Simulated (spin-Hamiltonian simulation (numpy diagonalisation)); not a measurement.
# Energy levels of an O⁻ hole in a magnetic field

Levels of a spin Hamiltonian for a hole on one oxygen ion (O⁻) with the field along z. Spin S = 1/2; g = 2.0218, 2.0238 and 2.0012 along x, y and z; A⊥(¹⁷O) = 51.9 MHz and A∥(¹⁷O) = −272 MHz.

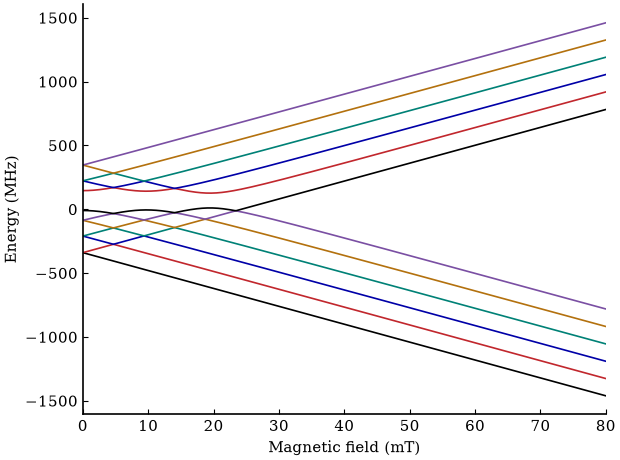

The diagram has 12 levels: 2S + 1 = 2 for the electron spin times 2I + 1 = 6 for the ¹⁷O nucleus. At zero field they fall into seven groups between 0 and 686 MHz above the lowest. The splitting comes from the hyperfine coupling alone. Towards strong fields the slopes approach ±g μ_B/2h = ±14.0 GHz/T. Within each bundle neighbouring levels end up about |A|/2 = 136 MHz apart, with A the hyperfine coupling along z.

Unless a measurement is named, the values are calculated.
